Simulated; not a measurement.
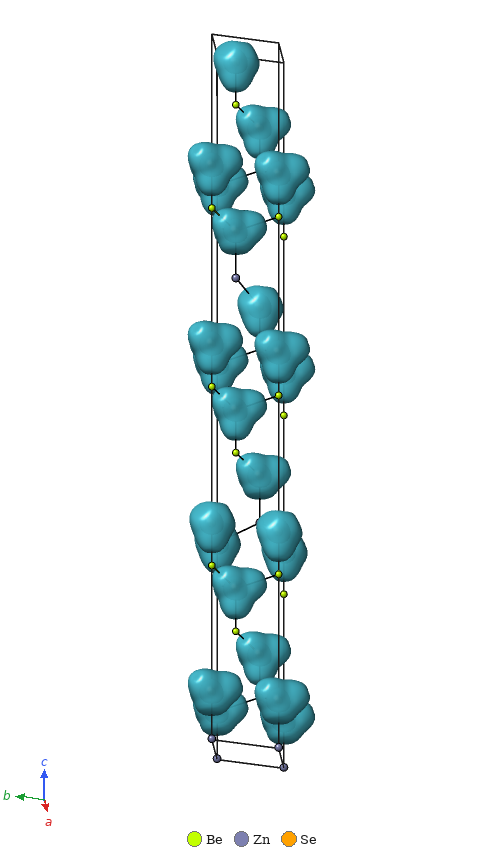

Figure 1: Be3ZnSe4. Isosurface of the ELF at 0.7 (cyan), seen at an oblique angle. Core shells and regions of very low density are left out. Sticks mark near contacts.

Space group R3m; a generated structure, not necessarily the stable one.

All numbers below come from DFT PBE, scalar-relativistic, plane waves, PAW.

Core electrons are frozen (PAW), and the valence fields are smoothed inside the atomic spheres.

```xyz
24
Lattice="3.7569 0.0000 0.0000 -1.8784 3.2535 0.0000 0.0000 0.0000 37.0145" Properties=species:S:1:pos:R:3 pbc="T T T"
Be    1.8785    1.0845    3.2199
Be    0.0000    2.1690   15.5579
Be    0.0000    0.0000   27.8960
Be    0.0000    2.1690    6.1825
Be    0.0000    0.0000   18.5209
Be    1.8785    1.0845   30.8590
Be    0.0000    0.0000    9.1381
Be    1.8785    1.0845   21.4765
Be    0.0000    2.1690   33.8146
Zn    0.0000    0.0000    0.0489
Zn    1.8785    1.0845   12.3873
Zn    0.0000    2.1690   24.7253
Se    0.0000    0.0000    2.5051
Se    1.8785    1.0845   14.8432
Se    0.0000    2.1690   27.1816
Se    1.8785    1.0845    5.4604
Se    0.0000    2.1690   17.7984
Se    0.0000    0.0000   30.1364
Se    0.0000    2.1690    8.4215
Se    0.0000    0.0000   20.7599
Se    1.8785    1.0845   33.0980
Se    0.0000    0.0000   11.3657
Se    1.8785    1.0845   23.7037
Se    0.0000    2.1690   36.0417
```

Where are the electrons localised?

At this value the surface marks out twelve regions wrapped around Se (the valence shell of each), counted in one cell of 24 atoms. Regions shared between cells count once. Along the contacts the grid gives the following. Be–Se (2.23 Å): the ELF peaks at about 0.90 between the atoms, as expected for a shared but strongly polarised pair. Zn–Se (2.40 Å): the ELF is about 0.60 at the midpoint.

Metal or insulator at this level of theory?

It is gapped, with a Kohn–Sham gap of 2.2 eV on the k-point mesh (the band edges may lie off the mesh, which would make the gap smaller).
